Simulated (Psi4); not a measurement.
# Run report: CH₃FSn, single-point calculation (part 1 of 2)

System: CH₃FSn, multiplicity 3, SMILES [CH3][Sn][F].
Method: OMP2/def2-SVPD, UHF (Psi4 1.11).

The run did not end well. The geometry is that of the parent species in another charge or spin state. The geometry comes from this level: PBE0-D4/def2-TZVP.

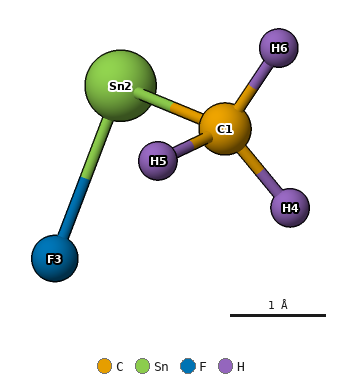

The structure (ball-and-stick view, seen at a tilt; atoms are numbered from 1 in the order of the input). Sticks mark near contacts. Bond lengths as drawn: C–H 1.09 Å, C–Sn 2.18 Å and F–Sn 1.95 Å.

Input (calc.py):
```python
import psi4

psi4.set_memory(1600000000)
psi4.set_num_threads(1)
psi4.set_output_file('run.log', False)

m = psi4.geometry("""
0 3
C     -0.389800     0.421200    -0.282900
Sn     0.257100    -0.620500     1.513600
F      1.621600    -1.634100     0.554100
H     -0.684900    -0.317800    -1.033900
H      0.458100     0.979400    -0.691900
H     -1.220000     1.107700    -0.105200
symmetry c1
""")

options = {'basis': 'def2-SVPD', 'reference': 'uhf', 'puream': True, 'e_convergence': 1e-09, 'd_convergence': 1e-08, 'scf_type': 'pk', 'num_frozen_docc': 6, 'maxiter': 200}
psi4.set_options(options)

e_tot, wfn = psi4.energy("omp2", return_wfn=True)
print('E =', round(e_tot, 9))
```

Hardware: 1 thread of Intel Xeon (Granite Rapids), 64 GiB of memory available, shared host.

Launched with:
```bash
python calc.py
```

The program's output:
```
h
    h
    h

    -----------------------------------------------------------------------

    Memory:     1.5 GiB
    Threads:    1
                ecpint, einsums, f̶o̶r̶t̶e̶, gauxc, gcp, g̶d̶m̶a̶, geometric, g̶p̶u̶_̶d̶f̶c̶c̶,
                i̶n̶t̶e̶g̶r̶a̶t̶o̶r̶x̶x̶, i̶p̶i̶, libefp, m̶d̶i̶, m̶p̶2̶d̶, m̶r̶c̶c̶, ooo,
                o̶p̶e̶n̶f̶e̶r̶m̶i̶o̶n̶p̶s̶i̶4̶, pcmsolver, p̶s̶i̶4̶f̶o̶c̶k̶c̶i̶, p̶s̶i̶x̶a̶s̶,
                p̶y̶e̶i̶n̶s̶u̶m̶s̶, r̶e̶s̶p̶, s̶i̶m̶i̶n̶t̶, s̶n̶s̶m̶p̶2̶,
                v̶2̶r̶d̶m̶_̶c̶a̶s̶s̶c̶f̶

   => Loading Basis Set <=

    Name: DEF2-SVPD
    Role: ORBITAL
    Keyword: BASIS

    !!!  WARNING: ECP capability is in beta. Please check occupations closely.  !!!

         ---------------------------------------------------------
                                   SCF
                              UHF Reference
                        1 Threads,   1525 MiB Core
         ---------------------------------------------------------

  ==> Geometry <==

    Molecular point group: c1
    Full point group: C1

    Geometry (in Angstrom), charge = 0, multiplicity = 3:

       Center              X                  Y                   Z               Mass
    ------------   -----------------  -----------------  -----------------  -----------------
         C           -0.750360513930     1.061821415187    -1.496295981186    12.000000000000
         SN          -0.103460513930     0.020121415187     0.300204018814   119.902201630000
         F            1.261039486070    -0.993478584813    -0.659295981186    18.998403162730
         H           -1.045460513930     0.322821415187    -2.247295981186     1.007825032230
         H            0.097539486070     1.620021415187    -1.905295981186     1.007825032230
         H           -1.580560513930     1.748321415187    -1.318595981186     1.007825032230

  Running in c1 symmetry.

  Rotational constants: A =      0.29319  B =      0.20931  C =      0.12496 [cm^-1]
  Rotational constants: A =   8789.47686  B =   6274.95733  C =   3746.13339 [MHz]
  Nuclear repulsion =  121.887130831257650

  Charge       = 0
  Multiplicity = 3
  Electrons    = 40
  Nalpha       = 21
  Nbeta        = 19

  ==> Algorithm <==

  SCF Algorithm Type is PK.
  DIIS enabled.
  MOM disabled.
  Fractional occupation disabled.
  Guess Type is SAD.
  Energy threshold   = 1.00e-09
  Density threshold  = 1.00e-08
  Integral threshold = 1.00e-12

  ==> Primary Basis <==

  Basis Set: DEF2-SVPD
    Blend: DEF2-SVPD
    Number of shells: 41
    Number of basis functions: 99
    Number of Cartesian functions: 106
    Spherical Harmonics?: true
    Max angular momentum: 2

  Core potential: DEF2-SVPD
    Number of shells: 4
    Number of ECP primitives: 18
    Number of ECP core electrons: 28
    Max angular momentum: 3

  ==> Integral Setup <==

  Using in-core PK algorithm.
   Calculation information:
      Number of atoms:                   6
      Number of AO shells:              41
      Number of primitives:             72
      Number of atomic orbitals:       106
      Number of basis functions:        99

      Integral cutoff                 1.00e-12
      Number of threads:                 1

  Performing in-core PK
  Using 24507450 doubles for integral storage.
  We computed 362062 shell quartets total.
  Whereas there are 371091 unique shell quartets.

  ==> DiskJK: Disk-Based J/K Matrices <==

    J tasked:                  Yes
    K tasked:                  Yes
    wK tasked:                  No
    Memory [MiB]:             1144
    Schwarz Cutoff:          1E-12

  Minimum eigenvalue in the overlap matrix is 6.4920177439E-04.
  Reciprocal condition number of the overlap matrix is 8.4032483188E-05.
    Using symmetric orthogonalization.

  ==> Pre-Iterations <==

  SCF Guess: Superposition of Atomic Densities via on-the-fly atomic UHF (no occupation information).

   -------------------------
    Irrep   Nso     Nmo
   -------------------------
     A         99      99
   -------------------------
    Total      99      99
   -------------------------

  ==> Iterations <==

                        Total Energy        Delta E     RMS |[F,P]|

   @UHF iter SAD:  -350.38258595874788   -3.50383e+02   0.00000e+00
   @UHF iter   1:  -352.09787359278351   -1.71529e+00   5.80571e-03 DIIS/ADIIS
   @UHF iter   2:  -352.22160175755278   -1.23728e-01   3.59513e-03 DIIS/ADIIS
   @UHF iter   3:  -352.26717904985856   -4.55773e-02   5.85430e-04 DIIS/ADIIS
   @UHF iter   4:  -352.26962804758699   -2.44900e-03   2.27697e-04 DIIS/ADIIS
   @UHF iter   5:  -352.27044883205212   -8.20784e-04   1.01270e-04 DIIS/ADIIS
   @UHF iter   6:  -352.27065475585232   -2.05924e-04   6.50040e-05 DIIS
   @UHF iter   7:  -352.27083416723309   -1.79411e-04   4.16377e-05 DIIS
   @UHF iter   8:  -352.27095029761784   -1.16130e-04   1.59361e-05 DIIS
   @UHF iter   9:  -352.27096714369816   -1.68461e-05   4.60353e-06 DIIS
   @UHF iter  10:  -352.27096808289753   -9.39199e-07   1.37258e-06 DIIS
   @UHF iter  11:  -352.27096813387936   -5.09818e-08   5.54107e-07 DIIS
   @UHF iter  12:  -352.27096814104550   -7.16614e-09   1.97071e-07 DIIS
   @UHF iter  13:  -352.27096814189525   -8.49752e-10   6.99941e-08 DIIS
   @UHF iter  14:  -352.27096814200200   -1.06752e-10   3.06041e-08 DIIS
   @UHF iter  15:  -352.27096814202253   -2.05205e-11   9.59311e-09 DIIS
  Energy and wave function converged.

  ==> Post-Iterations <==

   @Spin Contamination Metric:   2.526376865E-02
   @S^2 Expected:                2.000000000E+00
   @S^2 Observed:                2.025263769E+00
   @S   Expected:                1.000000000E+00
   @S   Observed:                1.000000000E+00

    Orbital Energies [Eh]
    ---------------------

    Alpha Occupied:

       1A    -26.215510     2A    -11.276316     3A     -5.887606
       4A     -4.075965     5A     -4.075760     6A     -4.072713
       7A     -1.477614     8A     -1.343081     9A     -1.340132
      10A     -1.339177    11A     -1.337477    12A     -1.327624
      13A     -0.967519    14A     -0.671031    15A     -0.598187
      16A     -0.595650    17A     -0.581024    18A     -0.579389
      19A     -0.529372    20A     -0.412218    21A     -0.265346

    Alpha Virtual:

      22A      0.060355    23A      0.072800    24A      0.083034
      25A      0.136930    26A      0.150740    27A      0.157893
      28A      0.161002    29A      0.168788    30A      0.204243
      31A      0.210670    32A      0.238039    33A      0.259907
      34A      0.270940    35A      0.271723    36A      0.283507
      37A      0.313368    38A      0.364906    39A      0.375487
      40A      0.387395    41A      0.397344    42A      0.413570
      43A      0.432326    44A      0.443466    45A      0.455297
      46A      0.462062    47A      0.468700    48A      0.475916
      49A      0.511440    50A      0.523209    51A      0.550207
      52A      0.556737    53A      0.573806    54A      0.615769
      55A      0.624245    56A      0.647023    57A      0.739302
      58A      0.755718    59A      0.766582    60A      0.824865
      61A      0.842106    62A      0.926353    63A      0.964363
      64A      0.967518    65A      1.030435    66A      1.077061
      67A      1.080224    68A      1.155058    69A      1.169971
      70A      1.198160    71A      1.248974    72A      1.297407
      73A      1.764238    74A      1.766134    75A      1.806164
      76A      1.856487    77A      1.917664    78A      2.075586
      79A      2.088585    80A      2.115865    81A      2.190452
      82A      2.217844    83A      2.265100    84A      2.323239
      85A      2.562143    86A      2.780714    87A      2.793469
      88A      3.068816    89A      3.374335    90A      3.379959
      91A      3.788969    92A      3.789912    93A      3.815122
      94A      3.829483    95A      3.876589    96A     15.303883
      97A     15.962393    98A     16.257857    99A     52.817958

    Beta Occupied:

       1A    -26.211680     2A    -11.264018     3A     -5.878600
       4A     -4.072180     5A     -4.068927     6A     -4.062395
       7A     -1.468499     8A     -1.335822     9A     -1.332601
      10A     -1.330221    11A     -1.328548    12A     -1.319535
      13A     -0.929742    14A     -0.626866    15A     -0.584713
      16A     -0.579010    17A     -0.564797    18A     -0.564501
      19A     -0.444323

    Beta Virtual:

      20A     -0.035354    21A      0.068347    22A      0.088292
      23A      0.091665    24A      0.108479    25A      0.161600
      26A      0.168069    27A      0.168320    28A      0.172210
      29A      0.173838    30A      0.221044    31A      0.221379
      32A      0.257162    33A      0.273881    34A      0.274512
      35A      0.289054    36A      0.303091    37A      0.339303
      38A      0.379013    39A      0.388266    40A      0.401334
      41A      0.409601    42A      0.427321    43A      0.443082
      44A      0.450631    45A      0.460401    46A      0.469717
      47A      0.476950    48A      0.504988    49A      0.525122
      50A      0.538118    51A      0.571818    52A      0.593812
      53A      0.595778    54A      0.629604    55A      0.647795
      56A      0.687818    57A      0.752230    58A      0.773634
      59A      0.799610    60A      0.848845    61A      0.864679
      62A      0.935333    63A      0.971030    64A      0.981651
      65A      1.034060    66A      1.087735    67A      1.099126
      68A      1.165044    69A      1.195624    70A      1.207722
      71A      1.255483    72A      1.306584    73A      1.775429
      74A      1.778755    75A      1.816973    76A      1.863190
      77A      1.917759    78A      2.084236    79A      2.092935
      80A      2.130622    81A      2.196530    82A      2.226503
      83A      2.280918    84A      2.335238    85A      2.576632
      86A      2.791339    87A      2.804654    88A      3.075894
      89A      3.382676    90A      3.389573    91A      3.796484
      92A      3.797214    93A      3.818738    94A      3.834113
      95A      3.878948    96A     15.322643    97A     15.972983
      98A     16.263353    99A     52.821049

    Final Occupation by Irrep:
              A
    DOCC [    19 ]
    SOCC [     2 ]
    NA   [    21 ]
    NB   [    19 ]

  @UHF Final Energy:  -352.27096814202253

   => Energetics <=

    Nuclear Repulsion Energy =            121.8871308312576502
    One-Electron Energy =                -811.3805089643047950
    Two-Electron Energy =                 337.2224099910246196
    Total Energy =                       -352.2709681420225252

  UHF NO Occupations:
  HONO-2 :   19  A 1.9888671
  HONO-1 :   20  A 1.0000000
  HONO-0 :   21  A 1.0000000
  LUNO+0 :   22  A 0.0111329
  LUNO+1 :   23  A 0.0003589
  LUNO+2 :   24  A 0.0002756
  LUNO+3 :   25  A 0.0001901

Computation Completed

Properties will be evaluated at   0.000000,   0.000000,   0.000000 [a0]

Properties computed using the SCF density matrix

 Multipole Moments:
```

Time and hardware: the Psi4 run behind this (6 atoms in its input) lasted 2.2 min of wall time on one thread of Intel Xeon 6975P-C (Granite Rapids). The machine was shared, so the time is rough.
